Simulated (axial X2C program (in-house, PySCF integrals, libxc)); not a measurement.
**Run report: DbH, relativistic diatomic calculation**

System: DbH, single determinant with Ω = 2.
Method: BLYP, two-component X2C with atomic mean-field Coulomb and Gaunt terms, Db dyall-cv3z, H dyall-v3z (cores contracted) (axial X2C program (in-house, PySCF integrals, libxc)).

### Summary

- outcome: converged
- bond length rₑ: 1.821 Å
- ωₑ: 1698 cm⁻¹
- energy at the minimum: −39647.24962 hartree
- depth below the fragments: 2.58 eV
- hardware: 1 thread of Arm Neoverse V2, 24 GiB of memory available, shared host
- wall time: 3.7 s

### Input
```
{"zs": [105, 1], "q": 0, "bas": ["dyall-cv3z", "dyall-v3z"], "levels": ["PBE0", "HF", "BLYP"], "cc": true, "r0": 1.81, "thr": -1.0, "nmax": 90, "npts": 10, "nst": 2, "ntry": 6}
```

The line is the task of a batch: nuclear charges, charge, bases, the levels to run, a first guess of the distance and further settings. This report covers BLYP with spin-orbit coupling. The log is that of the reference distance 1.807 Å.

The run was one of a batch that the task file lists, launched with:
```bash
python <driver script> task.json out
```

### The program's output
```
two-component X2C + atomic mean field  BLYP
basis functions 239  fitting functions 1049  grid points 5068
iter        total energy     max residual
   1     -39647.240697504     8.51e-01
   2     -39647.248105055     1.33e-02
   3     -39647.244458738     2.00e-02
   4     -39647.249572163     1.13e-03
   5     -39647.249579954     5.40e-04
   6     -39647.249581029     3.18e-04
   7     -39647.249582552     4.46e-05
   8     -39647.249582578     1.76e-05
   9     -39647.249582583     4.30e-06
  10     -39647.249582583     1.85e-06
converged
one-electron -53518.96452516  Coulomb 14524.74237033  exact exchange 0.00000000  xc functional -634.53935898  nuclear repulsion 30.74909084  atomic mean-field constant -49.23715962
```

### The points of the curve

| R (Å) | E (hartree) | dipole (D; origin at the first atom, positive when the second is positive) | highest filled (eV) | lowest empty (eV) |
| --- | --- | --- | --- | --- |
| 1.572 | −39647.232209 | −0.64 | −3.42 | −3.30 |
| 1.644 | −39647.241753 | −0.74 | −3.48 | −3.35 |
| 1.699 | −39647.246128 | −0.82 | −3.52 | −3.39 |
| 1.753 | −39647.248617 | −0.91 | −3.57 | −3.43 |
| 1.807 | −39647.249583 | −1.01 | −3.61 | −3.47 |
| 1.870 | −39647.249182 | −1.14 | −3.67 | −3.51 |
| 1.933 | −39647.247502 | −1.28 | −3.72 | −3.56 |
| 2.015 | −39647.243962 | −1.48 | −3.79 | −3.62 |
| 2.114 | −39647.238205 | −1.73 | −3.87 | −3.70 |
| 2.259 | −39647.228308 | −2.12 | −3.99 | −3.80 |

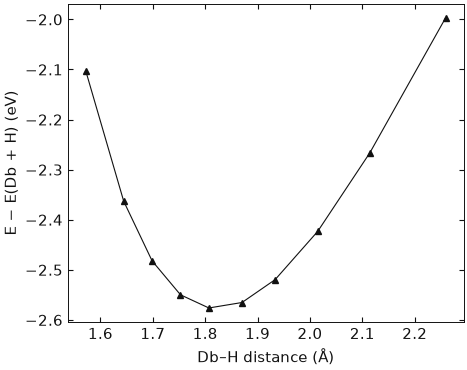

Fig. 1: Energy at 10 bond lengths, for one set of occupations held fixed; the line joins the points. A polynomial of degree 6 through 9 points gives rₑ = 1.821 Å, ωₑ = 1698 cm⁻¹, ωₑxₑ = 30 cm⁻¹ and Bₑ = 5.062 cm⁻¹. The minimum lies 2.58 eV below Db + H, each computed as one determinant at the same level.

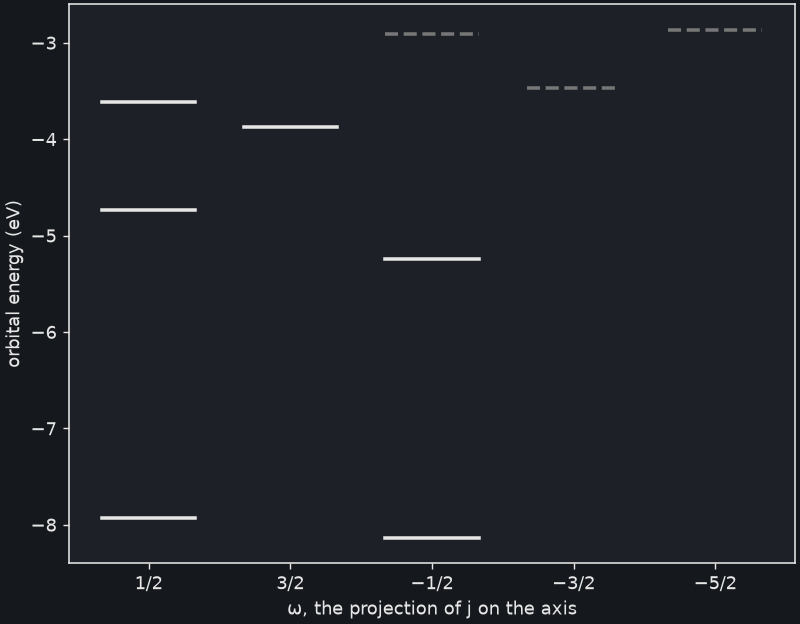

Fig. 2: Orbital energies near the frontier at 1.81 Å, filled (solid) and empty (dashed). The highest filled spinor (1/2; 85 % Db d, 8 % Db p) lies at −3.61 eV, the lowest empty one (−3/2; 97 % Db d, 2 % H p) at −3.47 eV.
